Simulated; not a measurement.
# Calculations on C2H3FSe

### Relaxation

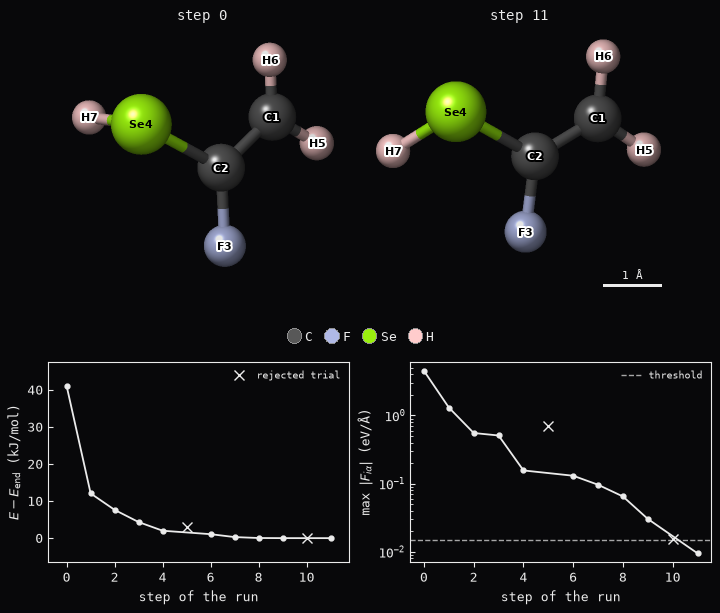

First and last geometry of a relaxation of C$_{2}$H$_{3}$FSe, with the history of the run. A ball-and-stick model, seen at a tilt.

The run was meant to prepare an end point of a later path (torsion) calculation, from a guessed geometry; whether the relaxed structure still is that end point isn't judged here.

The calculation used an electronic-structure code, RKS revPBE/def2-SVP.

The input:
```yaml
crystal:
  periodic: [false, false, false]
  atoms:
    - { symbol: C, position_ang: [0.2516, -0.1101, 1.0361] }
    - { symbol: C, position_ang: [-0.319, 0.3895, -0.1153] }
    - { symbol: F, position_ang: [-1.5949, 0.9328, -0.1402] }
    - { symbol: Se, position_ang: [0.7635, 0.307, -1.7527] }
    - { symbol: H, position_ang: [-0.3653, -0.0166, 1.9281] }
    - { symbol: H, position_ang: [1.198, -0.4819, 1.0424] }
    - { symbol: H, position_ang: [0.1272, -1.0887, -2.0441] }
basis:
  gaussian: { orbitals: def2-SVP }
hamiltonian:
  xc: revpbe
relax:
  f_tol: 0.015
  max_steps: 40
```

Command:
```bash
dft run input.yaml --threads 1 --pin off --max-ram 2048MiB --backend cpu --events-out ev --progress --plain --runs-dir out
```

> Read the history and describe the run.

It converged. The energy falls by 41.0 kJ/mol in 9 accepted moves (11 points after the start). The largest force component goes from 4.5 to 0.0095 eV/Å. The line search rejected the trial steps at points 5, 10 of the run, counted from 0. H7 moves most after the best rigid fit: 0.72 Å. By element the largest moves are H 0.72 Å, F 0.40 Å, Se 0.29 Å, C 0.24 Å. Some distances before and after: C1–H6 1.017 → 1.097 Å, Se4–H7 1.561 → 1.488 Å, C2–F3 1.387 → 1.350 Å, C2–Se4 1.965 → 1.929 Å. Among the angles between lasting bonds that change: C1–C2–Se4 116.9° → 124.2°, F3–C2–Se4 120.6° → 114.2°, C2–Se4–H7 88.2° → 93.7°. Among other motions, groups turn about C2–Se4 by about 45°.

### Relaxation

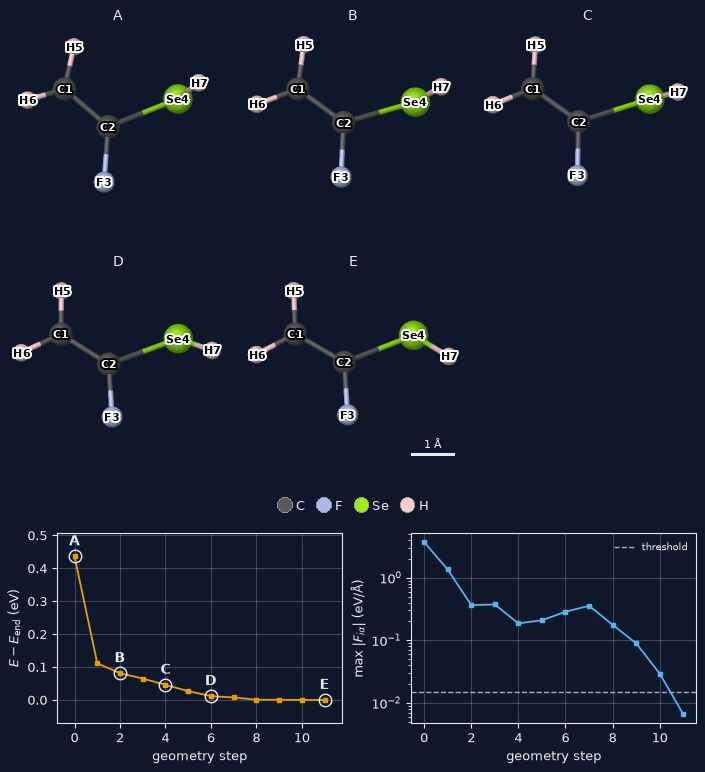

Frames of a relaxation of C2H3FSe, marked on the history of the run. A ball-and-stick model, seen at a tilt.

The run was meant to prepare an end point of a later path (torsion) calculation, from a guessed geometry; whether the relaxed structure still is that end point isn't judged here.

All numbers below come from RKS revPBE/def2-SVP.

Input
```yaml
crystal:
  periodic: [false, false, false]
  atoms:
    - { symbol: C, position_ang: [0.2516, -0.1101, 1.0361] }
    - { symbol: C, position_ang: [-0.319, 0.3895, -0.1153] }
    - { symbol: F, position_ang: [0.33967, 0.38663, -1.3359] }
    - { symbol: Se, position_ang: [-2.13777, 1.11666, 0.0364] }
    - { symbol: H, position_ang: [-0.3653, -0.0166, 1.9281] }
    - { symbol: H, position_ang: [1.198, -0.4819, 1.0424] }
    - { symbol: H, position_ang: [-1.50225, 2.51304, 0.32623] }
basis:
  gaussian: { orbitals: def2-SVP }
hamiltonian:
  xc: revpbe
relax:
  f_tol: 0.015
  max_steps: 40
```

Launched with:
```bash
dft run input.yaml --threads 1 --pin off --max-ram 2048MiB --backend cpu --events-out ev --progress --plain --runs-dir out
```

### What happens along the run?

H7 moves most after the best rigid fit: 0.77 Å. Largest moves by element: H 0.77 Å, F 0.41 Å, Se 0.27 Å, C 0.27 Å. Near-neighbour distances that change, for instance: C1–H6 1.017 → 1.101 Å, Se4–H7 1.561 → 1.488 Å, C2–F3 1.387 → 1.350 Å, C2–Se4 1.965 → 1.929 Å. Bond angles that change, for instance: C1–C2–Se4 116.9° → 124.2°, F3–C2–Se4 120.6° → 114.2°, C2–C1–H5 114.7° → 120.7°. Among other motions, groups turn about C2–Se4 by about 45°. After 11 geometry steps the energy has fallen by 0.436 eV. Largest force component: 3.7 eV/Å at the start, 0.0066 eV/Å at the end. Cost: 20 s on 1 thread of Intel(R) Xeon(R) 6975P-C (Granite Rapids), with other jobs on the host, peak memory 0.14 GiB. From step 0 to 2: H7 moves most (0.22 Å), energy −0.355 eV. From step 2 to 4: H7 moves most (0.14 Å), energy −0.035 eV. From step 4 to 6: H7 moves most (0.31 Å), energy −0.034 eV. From step 6 to 11: H7 moves most (0.15 Å), energy −0.012 eV.

### Path

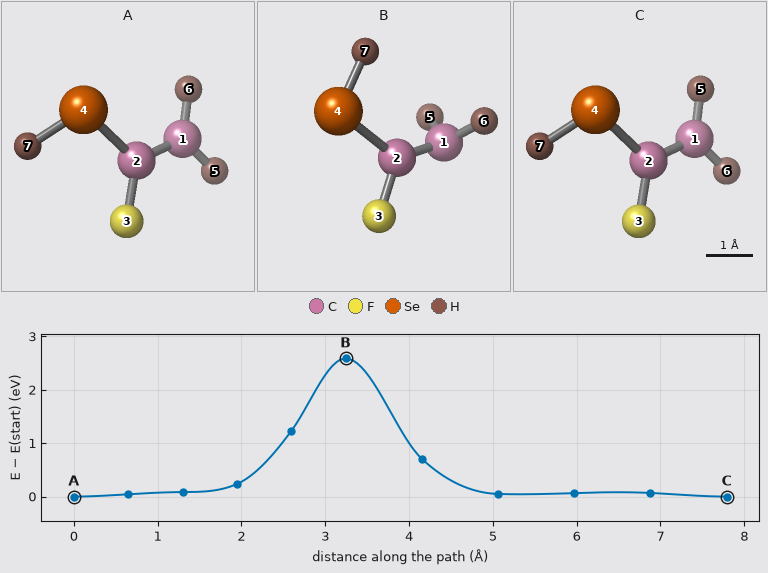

A nudged-elastic-band calculation for C2H3FSe. Images are numbered from 0 (start) to 10 (end). Frames A to C are images 0, 5, 10. The picture is a ball-and-stick view, seen at a tilt.

These are results of RKS revPBE/def2-SVP, not measurements. Set-up: 9 movable images; climbing image; force threshold 0.03 eV/Å; iteration limit 60; starting path through a guess of the saddle point.

What happens along the path, and what is the barrier?

Answer. The path has more than one stage, and so few images may leave a stage unresolved. No bond forms or breaks between the ends. Bond angles that change up to the highest image, for instance: F3–C2–Se4 114.2° → 100.8°, C1–C2–Se4 124.2° → 135.1°. The two ends have the same energy, and the highest point, image 5, lies 2.59 eV above the start. The band converged in 19 iterations. The largest component of the band force went from 32 to 0.029 eV/Å. The climbing image converged on the top of the path. Its vibrational analysis gives one imaginary mode (1765i cm⁻¹), as a transition state must have.

The run took 5 min on 1 thread of Intel(R) Xeon(R) 6975P-C (Granite Rapids), on a shared host, peak memory 0.17 GiB.
